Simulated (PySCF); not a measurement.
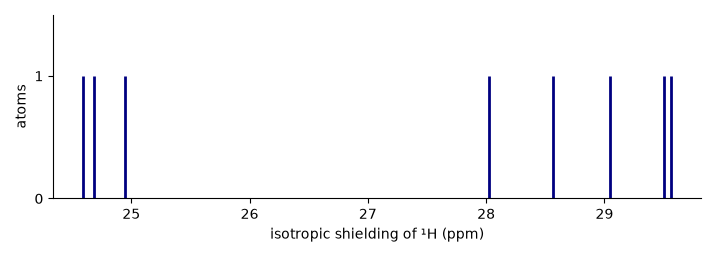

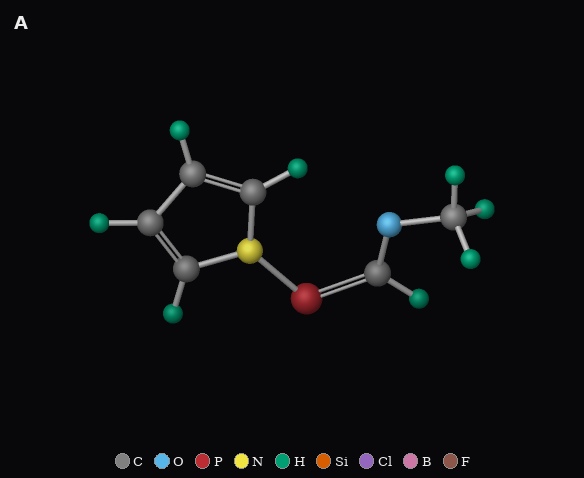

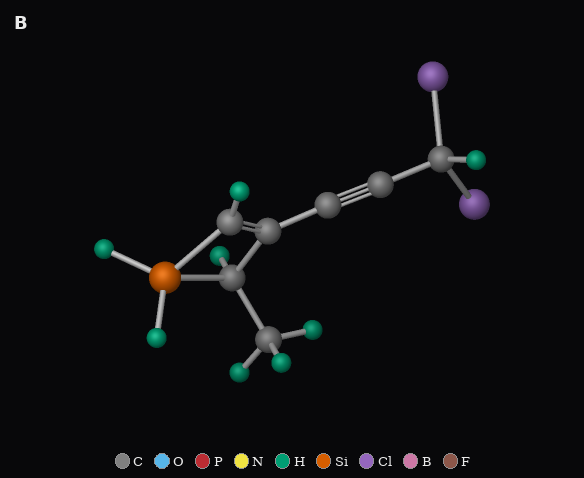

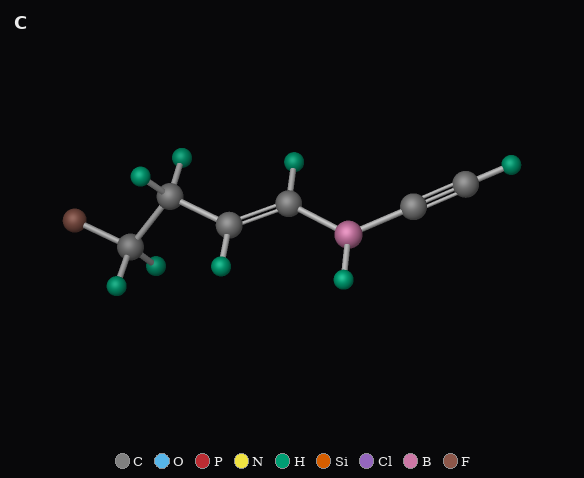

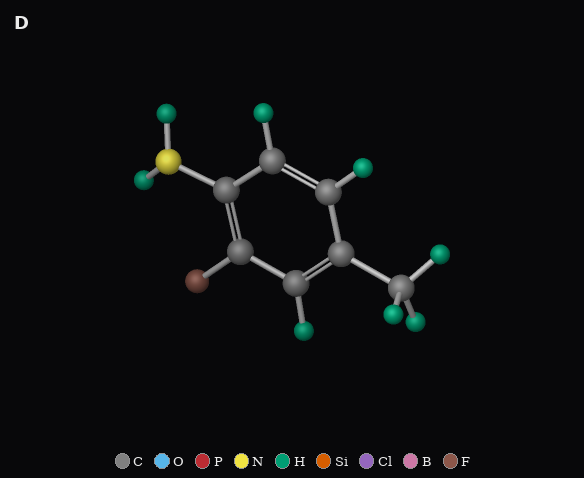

The sticks are computed shieldings of one of the molecules, for one fixed geometry (GFN2-xTB) with near-equal lines merged to their mean. Low shielding means a high chemical shift. Method: GIAO PBE0/pcSseg-1 NMR shielding, non-relativistic, gas phase (PySCF 2.14.0).

Question: Match the spectrum to a structure.

Answer: D, `Cc1ccc(N)c(F)c1`. Its 8 H atoms give lines at 24.59, 24.69, 24.95, 28.02, 28.57, 29.04, 29.50, 29.57 ppm.

The geometry is semi-empirical. Around B, P, Si such bond lengths and angles can be off by a tenth of an ångström or more and by several degrees, and values that hang on the shape move with them.

Cost: 4 timed runs behind this (PBE0/pcSseg-1 NMR shielding; inputs of 16 to 18 atoms) took 38 to 91 s of wall time each, on one thread of Arm Neoverse N1 or Intel Xeon at 2.7 GHz. The hosts were shared, so the times are rough.
